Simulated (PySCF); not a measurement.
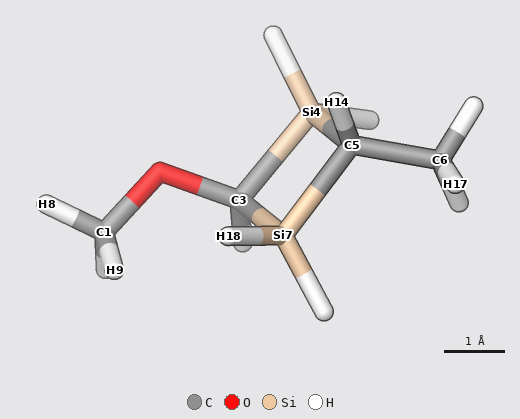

The input geometry (stick view, seen at a tilt; atoms are numbered from 1 in the order of the input).

## C4H12OSi2: NMR shielding calculation

- system: C4H12OSi2
- method: GIAO WP04/pcSseg-1 NMR shielding, non-relativistic, gas phase (PySCF 2.14.0)

The geometry comes from this level: GFN2-xTB. It belongs to a series of runs on one base structure; here: WP04/pcSseg-1; level_shift 0.3. Figures and captions count atoms from 1; the log counts them from 0 in places.

The input:
```
{"job": {"kind": "nmr", "xc": "WP04", "basis": "pcSseg-1", "pop": true, "scf": {"level_shift": 0.3}}, "charge": 0, "multiplicity": 1}
C      3.083490    -0.239652     0.585416
O      2.022379     0.659405     0.449964
C      0.756396     0.086940     0.783151
Si    -0.639058     1.406566     0.580939
C     -1.336828     0.316926    -0.851728
C     -2.794243    -0.119986    -0.745940
Si    -0.001112    -1.047838    -0.592351
H      3.988931     0.287907     0.288191
H      2.943620    -1.122158    -0.053450
H      3.184535    -0.580407     1.625425
H      0.831469    -0.368365     1.780904
H     -1.535684     1.489445     1.738308
H     -0.154383     2.730968     0.208003
H     -1.210568     0.811339    -1.818324
H     -2.979680    -0.618414     0.202828
H     -3.461756     0.738074    -0.811942
H     -3.052014    -0.812599    -1.546424
H      0.863410    -1.287941    -1.748376
H     -0.518706    -2.320957    -0.082054
```

The first line tells a small driver script what to run in PySCF; the rest is the geometry in Å.

Machine: 1 CPU thread, shared host.

Command:
```bash
OMP_NUM_THREADS=1 python <driver script> task.json out
```

Log:
```
final grid: 144360 points
cycle   1  E = -825.8137894585  dE =  4.047e-01  |g| = 8.695e-01  |ddm| = 3.775e+00
cycle   2  E = -825.8431131005  dE = -2.932e-02  |g| = 8.663e-01  |ddm| = 1.097e+00
cycle   3  E = -825.9615032590  dE = -1.184e-01  |g| = 1.911e-01  |ddm| = 3.394e-01
cycle   4  E = -825.9697008373  dE = -8.198e-03  |g| = 4.649e-02  |ddm| = 1.534e-01
cycle   5  E = -825.9701807340  dE = -4.799e-04  |g| = 7.128e-03  |ddm| = 5.391e-02
cycle   6  E = -825.9701995557  dE = -1.882e-05  |g| = 3.608e-03  |ddm| = 1.605e-02
cycle   7  E = -825.9702035930  dE = -4.037e-06  |g| = 1.219e-03  |ddm| = 6.333e-03
cycle   8  E = -825.9702042472  dE = -6.542e-07  |g| = 3.434e-04  |ddm| = 2.700e-03
cycle   9  E = -825.9702043564  dE = -1.093e-07  |g| = 1.686e-04  |ddm| = 1.263e-03
cycle  10  E = -825.9702043828  dE = -2.636e-08  |g| = 7.642e-05  |ddm| = 5.953e-04
cycle  11  E = -825.9702043891  dE = -6.263e-09  |g| = 3.938e-05  |ddm| = 2.920e-04
cycle  12  E = -825.9702043907  dE = -1.638e-09  |g| = 1.825e-05  |ddm| = 1.463e-04
cycle  13  E = -825.9702043911  dE = -3.979e-10  |g| = 9.861e-06  |ddm| = 7.207e-05
level shift removed, Fock matrix diagonalised once more
converged SCF energy = -825.9702043911

GIAO shielding tensors (ppm)
atom      isotropic    diamagn.    paramagn.     s11        s22        s33       span
  0 C      110.270     244.307    -134.038     78.368     83.791    168.650     90.282
  1 O      305.965     399.870     -93.905    277.738    310.512    329.644     51.907
  2 C       98.579     259.136    -160.558     54.713     87.338    153.685     98.972
  3 Si     355.819     884.598    -528.779    328.497    333.970    404.992     76.495
  4 C      162.819     261.211     -98.392    140.229    172.818    175.409     35.180
  5 C      156.763     243.097     -86.334    145.753    153.210    171.326     25.573
  6 Si     363.174     885.712    -522.537    327.697    348.302    413.525     85.828
  7 H       28.409      27.957       0.451     24.584     25.781     34.861     10.276
  8 H       29.070      30.990      -1.919     25.678     27.843     33.689      8.011
  9 H       29.059      28.987       0.072     25.763     26.632     34.782      9.019
 10 H       28.369      34.642      -6.272     25.405     28.105     31.598      6.192
 11 H       28.017      31.698      -3.680     25.126     26.473     32.454      7.327
 12 H       27.821      31.551      -3.730     24.941     26.040     32.481      7.540
 13 H       30.628      33.886      -3.258     26.717     30.180     34.986      8.269
 14 H       30.831      30.475       0.356     27.082     29.707     35.704      8.622
 15 H       30.716      27.518       3.198     26.124     28.412     37.612     11.488
 16 H       30.708      28.085       2.623     26.128     28.480     37.516     11.388
 17 H       27.802      32.666      -4.864     24.380     26.747     32.281      7.901
 18 H       28.083      32.591      -4.508     24.963     26.769     32.516      7.553
```

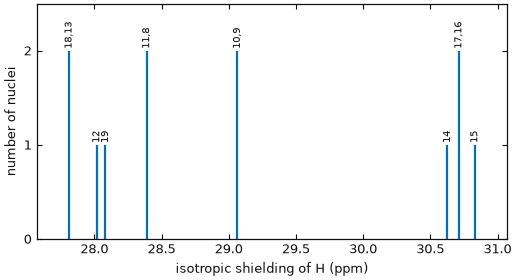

Isotropic shieldings of the hydrogen nuclei in this fixed geometry, labelled by atom number; shielding grows to the right, so chemical shift grows to the left. The least shielded is H18 (27.8 ppm), the most shielded H15 (30.8 ppm).

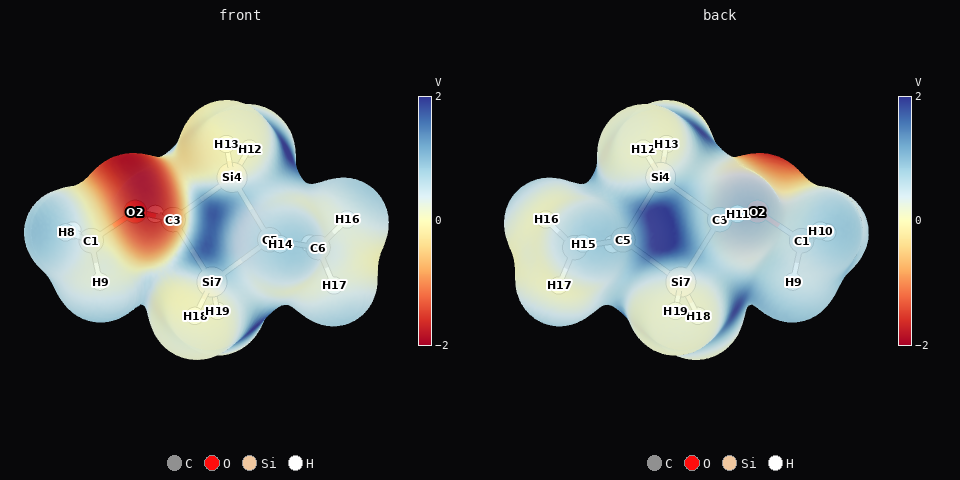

The molecular electrostatic potential painted on the density surface at 0.004 e/bohr³, seen face on and from behind; the colour scale runs from red (negative) to blue (positive). Its dipole moment is 1.00 D.

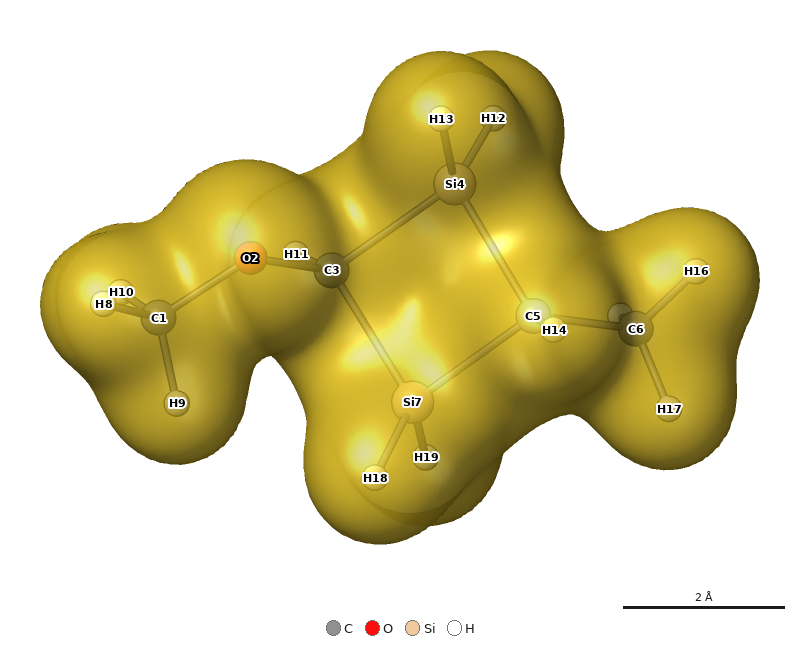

Isosurface of the electron density at 0.1 e/Å³ (yellow), seen at a tilt. At this value the surface is in one piece. On the grid the lowest density along these lines, outside the cores, is 1.9 e/Å³ (C–O, 1.40 Å), 1.6 e/Å³ (C–C, 1.53 Å), 0.75 e/Å³ (C–Si, 1.93 Å) and 1.9 e/Å³ (C–H, 1.09 Å).

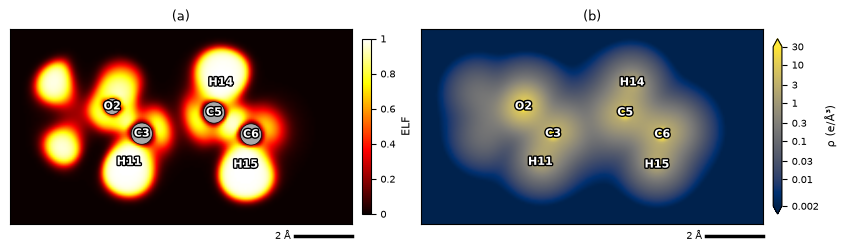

(a) electron localisation function; (b) electron density on the plane of atoms C6, C5 and H14. Grey discs, where drawn, cover atomic cores. Atoms in the plane: O, C and H.

Key numbers:

```csv
quantity,value
outcome,converged
total energy,−825.970204 hartree
HOMO,−7.80 eV
LUMO,−1.74 eV
dipole moment,1.00 D
"isotropic shielding, C",98.6 to 162.8 ppm
"isotropic shielding, O",306.0 ppm
"isotropic shielding, Si",355.8 to 363.2 ppm
"isotropic shielding, H",27.8 to 30.8 ppm
wall time,46 s
peak memory,0.84 GiB
```

Remarks:

Settings noted for this run: WP04/pcSseg-1; level_shift 0.3.
